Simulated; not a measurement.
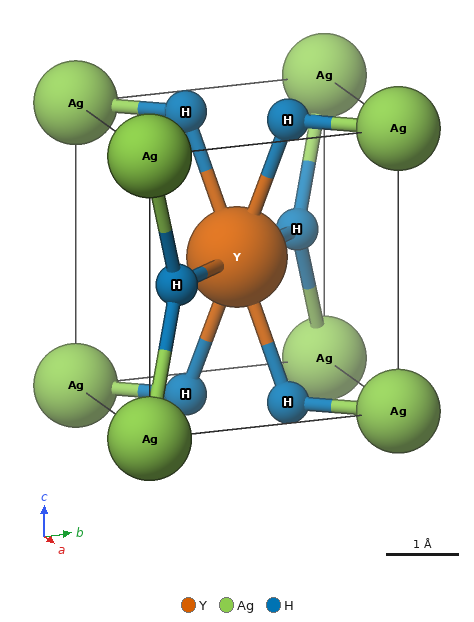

Fig. 1: The input geometry (ball-and-stick view of the cell of the calculation, seen slightly off an axis).

# Geometry relaxation, with input and output: YAgH4 (part 1 of 2)

YAgH4 (Cmmm, 6 atoms in the cell), computed with DFT, r2SCAN+rVV10, plane waves, PAW, no spin polarisation.

The structure was built on a prototype by a generator; it need not be a known phase. The geometry comes from this level: PBEsol.

## The input
```yaml
crystal:
  lattice:
    - [2.4537314468, -3.1928983834, 0.0]
    - [2.4537314468, 3.1928983834, 0.0]
    - [0.0, 0.0, 4.0452024855]
  atoms:
    - { symbol: "Y", position: [0.5, 0.5, 0.5] }
    - { symbol: Ag, position: [0.0, 0.0, 0.0] }
    - { symbol: H, position: [0.6590867481, 0.6590867481, 0.0] }
    - { symbol: H, position: [0.8443484625, 0.1556515375, 0.5] }
    - { symbol: H, position: [0.1556515375, 0.8443484625, 0.5] }
    - { symbol: H, position: [0.3409132519, 0.3409132519, 0.0] }
kpoints:
  mp_grid: { grid: [6, 6, 6] }
hamiltonian:
  xc: r2scan
  dispersion: rvv10
scf:
  occupations: { method: fermi_dirac, width: 0.03 }
relax:
  f_tol: 0.01
  cell: {}
  max_steps: 120
output:
  write_density: true
  write_potential: true
  elf: true
  volumetric_format: npy
```

Run on 2 threads of AMD EPYC (Zen 3), 144 GiB of memory available, shared host.

Launch command:
```bash
dft run input.yaml --threads 2 --pin off --max-ram 20275MiB --backend cpu --events-out ev --progress --plain --runs-dir out
```

## Output
```
Engine: dft, x86_64-unknown-linux-gnu
Pseudopotentials: kind: paw
Pseudopotential: Y, paw, valence charge 11, recommended cutoff 500 eV (meta_gga), Y.paw
Pseudopotential: Ag, paw, valence charge 19, recommended cutoff 500 eV (meta_gga), Ag.paw
Pseudopotential: H, paw, valence charge 1, recommended cutoff 500 eV (meta_gga), H.paw
Functional definition: r2SCAN+rVV10
  parameter k0 = 0.174
  parameter k1 = 0.065
  parameter a1 = 4.9479
  exchange = r2scan_x(k0 = k0, k1 = k1, a1 = a1)
  correlation = r2scan_c + rvv10(11.95, 0.0093)
Crystal: 6 atoms, lattice volume = 63.384 Å³
Basis set: ecut = 500 eV, 1641 PW (Γ), exchange–correlation on 144×144×144 points (64 copies of the dense FFT grid, shifted against one another)
Bands: 23, of which v1, the nominal top of the filled ones, is band 17 counted from 1 (16 counted from 0)
Symmetry: 8 space group operations
Space group: Cmmm (ITA 65), of the structure as read, at distance tolerance 4.0e-5 Å
k-points: 52 of 216
Non-local potential: Y, projectors of the file, l = 0: 3, l = 1: 2, l = 2: 2, l = 3: 1
Non-local potential: Ag, projectors of the file, l = 0: 3, l = 1: 2, l = 2: 2, l = 3: 1
Non-local potential: H, projectors of the file, l = 0: 2, l = 1: 1
PAW form: soft (Blöchl's): semilocal exchange-correlation on the pseudo side does not see the compensation charge
rVV10 density: all electrons in the spheres
PAW frozen core: Y, regenerated for the run's functional (the file was generated under x = pbe(κ = 0.804, μ = 0.2195149727645171), c = pbe(β = 0.06672455060314922))
PAW frozen core: Ag, regenerated for the run's functional (the file was generated under x = pbe(κ = 0.804, μ = 0.2195149727645171), c = pbe(β = 0.06672455060314922))
PAW one-centre angular grid: Y, 590 points (default); XC on 160 Gauss nodes
PAW one-centre angular grid: Ag, 590 points (default); XC on 160 Gauss nodes
PAW one-centre angular grid: H, 302 points (default); XC on 160 Gauss nodes
Initial density: superposition of atomic densities (neutral atoms: chi_scale 0, normalization atom), corrected by the library's trained network
Initial wavefunctions: pseudopotential atomic-orbital guess
Functional: x = r2scan, c = r2scan + rvv10(b = 11.95, C = 0.0093); τ floored in thin density (d = 2e-4 eV/Å³)
SCF iter   1: F=—  HF=-11525.035282 eV  |F-HF|=—  |Δ(HF+E_count)|=         —  Δρ=8.97e-3  dr2=7.92e-2  dr2_τ=1.89e-2  ethr=1.77e-3  ⟨swp⟩=5.8  Hψ=4911  notcnv=0  defer=5
preconditioner: auto → none  [insulator: Δε(μ)=0.121 eV  Ē_g=8.972 eV  σ=0.030 eV  W_gap=0.73  n_scr=16 (ndim 8)  ℏωp=19.8 eV  f_vac=0.000  D(μ)=0.57/eV (n_scr^D=0)  ε∞_Penn≈5.9]
SCF iter   2: F=—  HF=-11525.045868 eV  |F-HF|=—  |Δ(HF+E_count)|=   1.06e-2  Δρ=5.79e-3  dr2=1.71e-2  dr2_τ=2.56e-3  ethr=2.33e-4  ⟨swp⟩=2.8  Hψ=2482  notcnv=0  defer=75
SCF iter   3: F=—  HF=-11525.043320 eV  |F-HF|=—  |Δ(HF+E_count)|=   2.55e-3  Δρ=2.41e-3  dr2=3.20e-3  dr2_τ=1.44e-4  ethr=5.04e-5  ⟨swp⟩=2.1  Hψ=1842  notcnv=0  defer=75
SCF iter   4: F=—  HF=-11525.043048 eV  |F-HF|=—  |Δ(HF+E_count)|=   2.72e-4  Δρ=9.61e-4  dr2=2.99e-4  dr2_τ=3.42e-5  ethr=9.40e-6  ⟨swp⟩=2.0  Hψ=1441  notcnv=0  defer=75
SCF iter   5: F=—  HF=-11525.043161 eV  |F-HF|=—  |Δ(HF+E_count)|=   1.13e-4  Δρ=2.60e-4  dr2=1.79e-5  dr2_τ=1.87e-6  ethr=8.79e-7  ⟨swp⟩=2.1  Hψ=1574  notcnv=0  defer=75
SCF iter   6: F=—  HF=-11525.043162 eV  |F-HF|=—  |Δ(HF+E_count)|=   4.93e-7  Δρ=3.87e-5  dr2=3.73e-7  dr2_τ=6.90e-8  ethr=5.26e-8  ⟨swp⟩=2.0  Hψ=1637  notcnv=0  defer=75
SCF iter   7: F=-11525.043162 eV  HF=-11525.043162 eV  |F-HF|=6.18e-9  |Δ(HF+E_count)|=   5.32e-7  Δρ=4.46e-6  dr2=6.10e-9  dr2_τ=1.12e-9  ethr=2.94e-10  ⟨swp⟩=8.2  Hψ=6891  notcnv=0
SCF 1 converged in 7 iterations: F = -11525.043162 eV  dr2 = 6.10e-9
  greatest PAW one-centre occupation: 1.000 electrons in one spin orbital (limit 2), on the Ag atom at site 1 (counted from 0), in its partial waves of l = 1
relax step   1: F+E_penalty+E_count = -11525.04316230 eV  Δ(F+E_penalty+E_count) = +0.000e0 eV  max|allowed force component| = 2.085e-1 eV/Å  Δτ_max = 0.0000 Å  P = +1.621 GPa  Ω = 63.384 Å³  (7 SCF iters, dr2 threshold 1.00e-7 eV, accepted)
Crystal: 6 atoms, lattice volume = 67.854 Å³
Basis set: ecut = 500 eV, 1721 PW (Γ), exchange–correlation on 144×144×144 points (64 copies of the dense FFT grid, shifted against one another)
rVV10 density: all electrons in the spheres
Initial density: handed on by an earlier stage of this run
Initial wavefunctions: those handed on with the density
iter 1 solved again at ethr=4.34e-4 eV; its pass at ethr=3.10e-3 eV (dr2=1.48e-1 eV) is discarded
SCF iter   1: F=—  HF=-11524.854691 eV  |F-HF|=—  |Δ(HF+E_count)|=         —  Δρ=1.33e-2  dr2=1.49e-1  dr2_τ=1.46e-1  ethr=4.34e-4  ⟨swp⟩=1.1  Hψ=6310  notcnv=0
preconditioner: auto → Kerker (q_TF=auto, 2.432 Å⁻¹)  [metal: Δε(μ)=0.048 eV  Ē_g=8.577 eV  σ=0.030 eV  W_gap=0.36  n_scr=16 (ndim 8)  ℏωp=19.1 eV  f_vac=0.000  D(μ)=0.75/eV (n_scr^D=0)]
SCF iter   2: F=—  HF=-11525.032482 eV  |F-HF|=—  |Δ(HF+E_count)|=   1.78e-1  Δρ=6.30e-3  dr2=2.86e-2  dr2_τ=1.22e-3  ethr=4.34e-4  ⟨swp⟩=2.2  Hψ=2265  notcnv=0
SCF iter   3: F=—  HF=-11525.027405 eV  |F-HF|=—  |Δ(HF+E_count)|=   5.08e-3  Δρ=3.27e-3  dr2=1.02e-2  dr2_τ=2.75e-4  ethr=8.42e-5  ⟨swp⟩=1.9  Hψ=1590  notcnv=0  defer=26
SCF iter   4: F=—  HF=-11525.025329 eV  |F-HF|=—  |Δ(HF+E_count)|=   2.08e-3  Δρ=6.03e-4  dr2=2.83e-4  dr2_τ=1.09e-5  ethr=3.01e-5  ⟨swp⟩=2.1  Hψ=1905  notcnv=0  defer=26
SCF iter   5: F=—  HF=-11525.025442 eV  |F-HF|=—  |Δ(HF+E_count)|=   1.13e-4  Δρ=1.49e-4  dr2=3.21e-5  dr2_τ=1.07e-6  ethr=8.31e-7  ⟨swp⟩=2.1  Hψ=1848  notcnv=0  defer=26
SCF iter   6: F=—  HF=-11525.025447 eV  |F-HF|=—  |Δ(HF+E_count)|=   5.27e-6  Δρ=5.06e-5  dr2=3.02e-6  dr2_τ=8.45e-8  ethr=9.44e-8  ⟨swp⟩=2.0  Hψ=1576  notcnv=0  defer=26
SCF iter   7: F=-11525.025447 eV  HF=-11525.025447 eV  |F-HF|=1.16e-8  |Δ(HF+E_count)|=   4.00e-7  Δρ=1.55e-5  dr2=2.46e-7  dr2_τ=6.52e-9  ethr=1.76e-9  ⟨swp⟩=8.8  Hψ=7112  notcnv=0
SCF 2 converged in 7 iterations: F = -11525.025447 eV  dr2 = 2.46e-7
relax step   2: F+E_penalty+E_count = -11525.02544741 eV  Δ(F+E_penalty+E_count) = +1.771e-2 eV  max|allowed force component| = 3.112e-1 eV/Å  Δτ_max = 0.1049 Å  P = -1.269 GPa  Ω = 67.854 Å³  energy of the carried Pulay correction = -1.661e-3 eV  (7 SCF iters, dr2 threshold 6.00e-7 eV, rejected (line search))
Crystal: 6 atoms, lattice volume = 65.634 Å³
Basis set: ecut = 500 eV, 1681 PW (Γ), exchange–correlation on 144×144×144 points (64 copies of the dense FFT grid, shifted against one another)
rVV10 density: all electrons in the spheres
iter 1 solved again at ethr=1.16e-4 eV; its pass at ethr=3.10e-3 eV (dr2=3.95e-2 eV) is discarded
SCF iter   1: F=—  HF=-11525.019803 eV  |F-HF|=—  |Δ(HF+E_count)|=         —  Δρ=7.05e-3  dr2=3.99e-2  dr2_τ=3.35e-2  ethr=1.16e-4  ⟨swp⟩=1.4  Hψ=6123  notcnv=0
preconditioner: auto → none  [insulator: Δε(μ)=0.097 eV  Ē_g=8.511 eV  σ=0.030 eV  W_gap=0.65  n_scr=16 (ndim 8)  ℏωp=19.4 eV  f_vac=0.000  D(μ)=0.56/eV (n_scr^D=0)  ε∞_Penn≈6.2]
SCF iter   2: F=—  HF=-11525.067418 eV  |F-HF|=—  |Δ(HF+E_count)|=   4.76e-2  Δρ=6.08e-3  dr2=2.26e-2  dr2_τ=1.51e-3  ethr=1.16e-4  ⟨swp⟩=2.2  Hψ=2353  notcnv=0
SCF iter   3: F=—  HF=-11525.062003 eV  |F-HF|=—  |Δ(HF+E_count)|=   5.42e-3  Δρ=1.76e-3  dr2=1.44e-3  dr2_τ=5.54e-5  ethr=6.64e-5  ⟨swp⟩=2.0  Hψ=2171  notcnv=0  defer=68
SCF iter   4: F=—  HF=-11525.062004 eV  |F-HF|=—  |Δ(HF+E_count)|=   1.12e-6  Δρ=3.40e-4  dr2=4.85e-5  dr2_τ=3.80e-6  ethr=4.24e-6  ⟨swp⟩=2.1  Hψ=1694  notcnv=0  defer=68
SCF iter   5: F=—  HF=-11525.062008 eV  |F-HF|=—  |Δ(HF+E_count)|=   4.76e-6  Δρ=1.39e-4  dr2=7.16e-6  dr2_τ=4.09e-7  ethr=1.43e-7  ⟨swp⟩=2.7  Hψ=1826  notcnv=0  defer=68
SCF iter   6: F=—  HF=-11525.062005 eV  |F-HF|=—  |Δ(HF+E_count)|=   3.92e-6  Δρ=2.76e-5  dr2=6.06e-7  dr2_τ=5.75e-8  ethr=2.10e-8  ⟨swp⟩=2.0  Hψ=1584  notcnv=0  defer=68
SCF iter   7: F=—  HF=-11525.062006 eV  |F-HF|=—  |Δ(HF+E_count)|=   1.19e-6  Δρ=9.12e-6  dr2=3.96e-8  dr2_τ=2.55e-9  ethr=1.78e-9  ⟨swp⟩=2.0  Hψ=1690  notcnv=0  defer=68
SCF iter   8: F=—  HF=-11525.062006 eV  |F-HF|=—  |Δ(HF+E_count)|=   3.14e-9  Δρ=9.80e-7  dr2=6.20e-10  dr2_τ=6.97e-11  ethr=1.17e-10  ⟨swp⟩=2.0  Hψ=1586  notcnv=0  defer=68
SCF iter   9: F=-11525.062006 eV  HF=-11525.062006 eV  |F-HF|=1.27e-11  |Δ(HF+E_count)|=  1.09e-10  Δρ=2.91e-7  dr2=4.48e-11  dr2_τ=6.03e-12  ethr=1.00e-12  ⟨swp⟩=6.3  Hψ=5249  notcnv=0
SCF 3 converged in 9 iterations: F = -11525.062006 eV  dr2 = 4.48e-11
relax step   3: F+E_penalty+E_count = -11525.06200575 eV  Δ(F+E_penalty+E_count) = -1.884e-2 eV  max|allowed force component| = 1.670e-2 eV/Å  Δτ_max = 0.0457 Å  P = -0.165 GPa  Ω = 65.634 Å³  energy of the carried Pulay correction = -8.503e-4 eV  (9 SCF iters, accepted)
Crystal: 6 atoms, lattice volume = 65.435 Å³
rVV10 density: all electrons in the spheres
iter 1 solved again at ethr=6.49e-7 eV; its pass at ethr=3.10e-3 eV (dr2=2.21e-4 eV) is discarded
SCF iter   1: F=—  HF=-11525.061847 eV  |F-HF|=—  |Δ(HF+E_count)|=         —  Δρ=5.09e-4  dr2=2.51e-4  dr2_τ=2.75e-4  ethr=6.49e-7  ⟨swp⟩=2.5  Hψ=5874  notcnv=0
preconditioner: auto → Kerker (q_TF=auto, 2.446 Å⁻¹)  [metal: Δε(μ)=0.061 eV  Ē_g=8.600 eV  σ=0.030 eV  W_gap=0.47  n_scr=16 (ndim 8)  ℏωp=19.5 eV  f_vac=0.000  D(μ)=0.62/eV (n_scr^D=0)]
SCF iter   2: F=—  HF=-11525.062252 eV  |F-HF|=—  |Δ(HF+E_count)|=   4.05e-4  Δρ=2.28e-4  dr2=4.25e-5  dr2_τ=2.09e-6  ethr=6.49e-7  ⟨swp⟩=2.0  Hψ=1971  notcnv=0
SCF iter   3: F=—  HF=-11525.062239 eV  |F-HF|=—  |Δ(HF+E_count)|=   1.28e-5  Δρ=1.26e-4  dr2=1.72e-5  dr2_τ=4.25e-7  ethr=1.25e-7  ⟨swp⟩=1.0  Hψ=1198  notcnv=0
SCF iter   4: F=—  HF=-11525.062235 eV  |F-HF|=—  |Δ(HF+E_count)|=   4.41e-6  Δρ=2.33e-5  dr2=4.04e-7  dr2_τ=1.98e-8  ethr=5.07e-8  ⟨swp⟩=2.2  Hψ=1762  notcnv=0
SCF iter   5: F=-11525.062235 eV  HF=-11525.062235 eV  |F-HF|=6.54e-9  |Δ(HF+E_count)|=   1.54e-7  Δρ=6.18e-6  dr2=3.85e-8  dr2_τ=1.30e-9  ethr=6.32e-10  ⟨swp⟩=8.0  Hψ=6540  notcnv=0
SCF 4 converged in 5 iterations: F = -11525.062235 eV  dr2 = 3.85e-8
relax step   4: F+E_penalty+E_count = -11525.06223498 eV  Δ(F+E_penalty+E_count) = -2.292e-4 eV  max|allowed force component| = 6.519e-3 eV/Å  Δτ_max = 0.0015 Å  P = +0.015 GPa  Ω = 65.435 Å³  energy of the carried Pulay correction = -7.763e-4 eV  (5 SCF iters, dr2 threshold 2.15e-7 eV, accepted)
Crystal: 6 atoms, lattice volume = 65.460 Å³
rVV10 density: all electrons in the spheres
iter 1 solved again at ethr=2.10e-8 eV; its pass at ethr=3.10e-3 eV (dr2=7.15e-6 eV) is discarded
SCF iter   1: F=—  HF=-11525.062212 eV  |F-HF|=—  |Δ(HF+E_count)|=         —  Δρ=1.27e-4  dr2=8.79e-6  dr2_τ=2.01e-5  ethr=2.10e-8  ⟨swp⟩=2.0  Hψ=5822  notcnv=0
preconditioner: auto → Kerker (q_TF=auto, 2.446 Å⁻¹)  [metal: Δε(μ)=0.055 eV  Ē_g=8.605 eV  σ=0.030 eV  W_gap=0.43  n_scr=16 (ndim 8)  ℏωp=19.5 eV  f_vac=0.000  D(μ)=0.63/eV (n_scr^D=0)]
SCF iter   2: F=—  HF=-11525.062232 eV  |F-HF|=—  |Δ(HF+E_count)|=   1.93e-5  Δρ=5.64e-5  dr2=1.29e-6  dr2_τ=1.06e-7  ethr=2.10e-8  ⟨swp⟩=2.0  Hψ=2080  notcnv=0
SCF iter   3: F=—  HF=-11525.062231 eV  |F-HF|=—  |Δ(HF+E_count)|=   4.91e-8  Δρ=2.63e-5  dr2=3.89e-7  dr2_τ=1.40e-8  ethr=3.80e-9  ⟨swp⟩=1.0  Hψ=1196  notcnv=0
SCF iter   4: F=—  HF=-11525.062231 eV  |F-HF|=—  |Δ(HF+E_count)|=   1.59e-8  Δρ=4.88e-6  dr2=3.27e-8  dr2_τ=5.48e-10  ethr=1.14e-9  ⟨swp⟩=2.3  Hψ=2086  notcnv=0
SCF iter   5: F=-11525.062231 eV  HF=-11525.062231 eV  |F-HF|=3.97e-10  |Δ(HF+E_count)|=   1.03e-9  Δρ=2.02e-6  dr2=2.52e-9  dr2_τ=1.45e-10  ethr=6.45e-11  ⟨swp⟩=7.3  Hψ=6037  notcnv=0
SCF 5 converged in 5 iterations: F = -11525.062231 eV  dr2 = 2.52e-9
relax step   5: F+E_penalty+E_count = -11525.06223148 eV  Δ(F+E_penalty+E_count) = +3.508e-6 eV  max|allowed force component| = 8.489e-3 eV/Å  Δτ_max = 0.0006 Å  P = -0.037 GPa  Ω = 65.460 Å³  energy of the carried Pulay correction = -7.857e-4 eV  (5 SCF iters, dr2 threshold 2.19e-8 eV, accepted)
Crystal: 6 atoms, lattice volume = 65.441 Å³
rVV10 density: all electrons in the spheres
iter 1 solved again at ethr=2.63e-8 eV; its pass at ethr=3.10e-3 eV (dr2=8.94e-6 eV) is discarded
SCF iter   1: F=—  HF=-11525.062235 eV  |F-HF|=—  |Δ(HF+E_count)|=         —  Δρ=1.21e-4  dr2=8.20e-6  dr2_τ=1.54e-5  ethr=2.63e-8  ⟨swp⟩=2.1  Hψ=5779  notcnv=0
preconditioner: auto → Kerker (q_TF=auto, 2.446 Å⁻¹)  [metal: Δε(μ)=0.058 eV  Ē_g=8.606 eV  σ=0.030 eV  W_gap=0.45  n_scr=16 (ndim 8)  ℏωp=19.5 eV  f_vac=0.000  D(μ)=0.63/eV (n_scr^D=0)]
SCF iter   2: F=—  HF=-11525.062253 eV  |F-HF|=—  |Δ(HF+E_count)|=   1.82e-5  Δρ=6.32e-5  dr2=2.32e-6  dr2_τ=8.06e-8  ethr=2.41e-8  ⟨swp⟩=2.0  Hψ=1976  notcnv=0
SCF iter   3: F=—  HF=-11525.062253 eV  |F-HF|=—  |Δ(HF+E_count)|=   3.23e-7  Δρ=2.88e-5  dr2=6.11e-7  dr2_τ=1.58e-8  ethr=6.82e-9  ⟨swp⟩=1.8  Hψ=1257  notcnv=0
SCF iter   4: F=—  HF=-11525.062252 eV  |F-HF|=—  |Δ(HF+E_count)|=   8.55e-8  Δρ=6.17e-6  dr2=3.03e-8  dr2_τ=1.33e-9  ethr=1.80e-9  ⟨swp⟩=2.0  Hψ=1611  notcnv=0
SCF iter   5: F=-11525.062252 eV  HF=-11525.062252 eV  |F-HF|=7.17e-10  |Δ(HF+E_count)|=   8.60e-9  Δρ=1.88e-6  dr2=3.25e-9  dr2_τ=1.24e-10  ethr=3.13e-11  ⟨swp⟩=7.0  Hψ=6026  notcnv=0
SCF 6 converged in 5 iterations: F = -11525.062252 eV  dr2 = 3.25e-9
relax step   6: F+E_penalty+E_count = -11525.06225249 eV  Δ(F+E_penalty+E_count) = -2.101e-5 eV  max|allowed force component| = 1.208e-3 eV/Å  Δτ_max = 0.0012 Å  P = +0.000 GPa  Ω = 65.441 Å³  energy of the carried Pulay correction = -7.785e-4 eV  (5 SCF iters, dr2 threshold 1.06e-8 eV, accepted)
rVV10 density: all electrons in the spheres
Initial wavefunctions: pseudopotential atomic-orbital guess (no wavefunctions were taken with the density)
iter 1 solved again at ethr=3.06e-8 eV; its pass at ethr=3.10e-3 eV (dr2=1.04e-5 eV) is discarded
SCF iter   1: F=—  HF=-11525.063084 eV  |F-HF|=—  |Δ(HF+E_count)|=         —  Δρ=8.23e-5  dr2=4.62e-7  dr2_τ=3.27e-6  ethr=3.06e-8  ⟨swp⟩=3.9  Hψ=8422  notcnv=0
preconditioner: auto → Kerker (q_TF=auto, 2.446 Å⁻¹)  [metal: Δε(μ)=0.056 eV  Ē_g=8.606 eV  σ=0.030 eV  W_gap=0.44  n_scr=16 (ndim 8)  ℏωp=19.5 eV  f_vac=0.000  D(μ)=0.63/eV (n_scr^D=0)]
SCF iter   2: F=—  HF=-11525.063100 eV  |F-HF|=—  |Δ(HF+E_count)|=   1.54e-5  Δρ=4.30e-5  dr2=1.23e-7  dr2_τ=2.65e-7  ethr=1.36e-9  ⟨swp⟩=2.0  Hψ=1666  notcnv=0
SCF iter   3: F=—  HF=-11525.063101 eV  |F-HF|=—  |Δ(HF+E_count)|=   1.48e-6  Δρ=3.94e-6  dr2=4.94e-9  dr2_τ=1.54e-9  ethr=3.63e-10  ⟨swp⟩=2.0  Hψ=1746  notcnv=0
SCF iter   4: F=—  HF=-11525.063101 eV  |F-HF|=—  |Δ(HF+E_count)|=   2.51e-9  Δρ=8.18e-7  dr2=3.43e-10  dr2_τ=8.29e-11  ethr=1.45e-11  ⟨swp⟩=2.0  Hψ=2026  notcnv=0
SCF iter   5: F=—  HF=-11525.063101 eV  |F-HF|=—  |Δ(HF+E_count)|=  4.66e-10  Δρ=2.93e-7  dr2=6.58e-11  dr2_τ=1.14e-11  ethr=1.00e-12  ⟨swp⟩=6.0  Hψ=5157  notcnv=0
SCF iter   6: F=-11525.063101 eV  HF=-11525.063101 eV  |F-HF|=1.82e-12  |Δ(HF+E_count)|=  5.64e-11  Δρ=9.98e-8  dr2=1.45e-11  dr2_τ=2.90e-13  ethr=1.00e-12  ⟨swp⟩=5.7  Hψ=4703  notcnv=0
SCF 7 converged in 6 iterations: F = -11525.063101 eV  dr2 = 1.45e-11
relax step   7: F+E_penalty+E_count = -11525.06310104 eV  Δ(F+E_penalty+E_count) = -8.486e-4 eV  max|allowed force component| = 1.132e-3 eV/Å  Δτ_max = 0.0000 Å  P = +0.010 GPa  Ω = 65.441 Å³  stress off target by 3.40e-2 GPa  SCF on the basis re-selected at this cell (its energy is not comparable with the rows above)  (6 SCF iters)
```

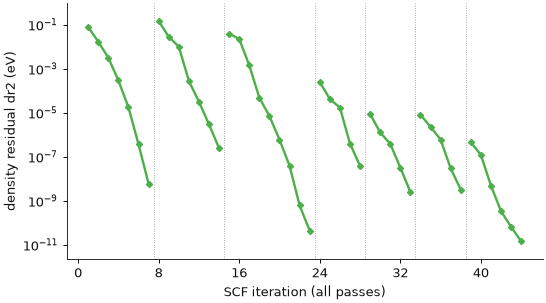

Fig. 2: Convergence of the self-consistent field: density residual dr2 against the SCF iteration. The dotted lines part the SCF passes of the relaxation: geometry steps, rejected trials and re-solves on a re-selected basis. The 7 passes take 5 to 9 iterations each, 44 in all.

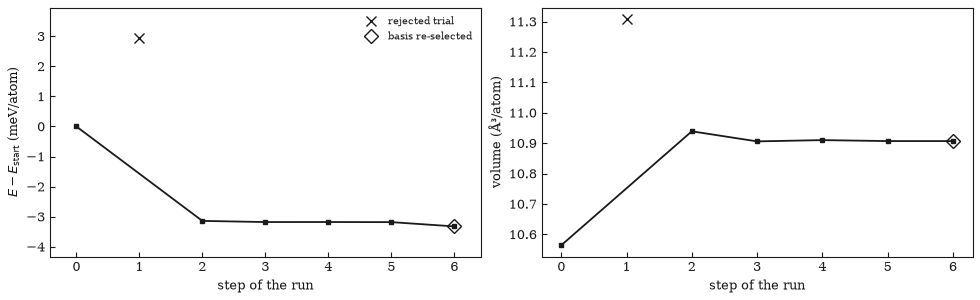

Fig. 3: Progress of the relaxation, step by step (the first geometry is step 0 here and step 1 in the log).

Cost: the r2SCAN+rVV10 relaxation behind this (6 atoms in its input) needed 47 s of wall time on 2 threads of AMD EPYC 7R13 (Zen 3). The machine was shared, and the program was a development build.
